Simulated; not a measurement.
Ga₂NH₃F₂: single-point calculation

- system: Ga₂NH₃F₂
- method: RKS B3LYP-D3/aug-cc-pVDZ

The geometry comes from this level: PBE0-D4/def2-TZVP.

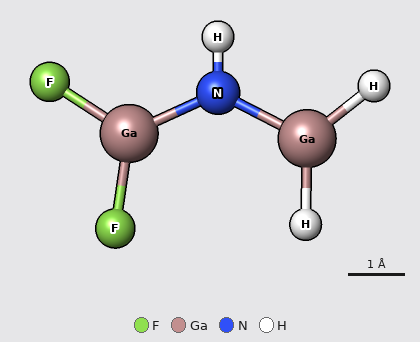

The structure (ball-and-stick view, seen at a tilt). Sticks mark near contacts. Bond lengths as drawn: F–Ga 1.74 Å, Ga–H 1.56 Å, Ga–N 1.80 to 1.84 Å and H–N 1.01 Å.

## Input file
```yaml
crystal:
  periodic: [false, false, false]
  atoms:
    - {symbol: F, position_ang: [0.665087, -0.617730, 3.028793]}
    - {symbol: Ga, position_ang: [0.660665, -0.643140, 1.286593]}
    - {symbol: F, position_ang: [1.775213, -1.783476, 0.590213]}
    - {symbol: N, position_ang: [-0.398235, 0.411347, 0.281988]}
    - {symbol: Ga, position_ang: [-0.534225, 0.509824, -1.554369]}
    - {symbol: H, position_ang: [-0.994166, 1.025269, 0.820803]}
    - {symbol: H, position_ang: [-1.568240, 1.544443, -2.096635]}
    - {symbol: H, position_ang: [0.393881, -0.446537, -2.357377]}
basis:
  gaussian: {orbitals: aug-cc-pVDZ}
hamiltonian: {xc: {name: B3LYP-D3}}
correlation: {electrons: all}
```

Hardware: 4 threads of Arm Neoverse V2, 23 GiB of memory available, shared host.

Launch command:
```bash
dft run in.yaml --threads 4 --pin off --events-out ev --progress --plain --max-ram 10444MiB
```

## The program's output
```
Error: YAML parse error: error: line 14 column 19: hamiltonian.xc: no functional is named "B3LYP-D3"; the names, which are not case-sensitive, are SVWN5, SPW92, PBE, PBE0, PBEsol, revPBE, revPBE0, RPBE, rPW86-PBE, HSE06, wPBEh, LC-wPBE, HISS, HF, BLYP, B3LYP, B3LYP5, BHLYP, CAM-B3LYP, r2SCAN, r2SCANh, r2SCAN0, r2SCAN50, B97, wB97, wB97X, wB97X-V, B97M-V, wB97M-V, B2PLYP, B2GP-PLYP, PBE0-DH, PBE-QIDH
  --> <input>:14:19
   |
12 | basis:
13 |   gaussian: {orbitals: aug-cc-pVDZ}
14 | hamiltonian: {xc: {name: B3LYP-D3}}
   |                   ^ hamiltonian.xc: no functional is named "B3LYP-D3"; the names, which are not case-sensitive, are SVWN5, SPW92, PBE, PBE0, PBEsol, revPBE, revPBE0, RPBE, rPW86-PBE, HSE06, wPBEh, LC-wPBE, HISS, HF, BLYP, B3LYP, B3LYP5, BHLYP, CAM-B3LYP, r2SCAN, r2SCANh, r2SCAN0, r2SCAN50, B97, wB97, wB97X, wB97X-V, B97M-V, wB97M-V, B2PLYP, B2GP-PLYP, PBE0-DH, PBE-QIDH
15 | correlation: {electrons: all}
   |
```

## Outcome

| quantity | value |
| --- | --- |
| outcome | refused by the program |

## Diagnosis

This input holds a deliberate fault: method. The program refused the input: “YAML parse error: error: line 14 column 19: hamiltonian.xc: no functional is named "B3LYP-D3" …”

Time and hardware: the run behind this (8 atoms in its input) lasted 0.05 s of wall time on 4 threads of Arm Neoverse V2. The machine was shared, so the time is rough. The program was a development build.
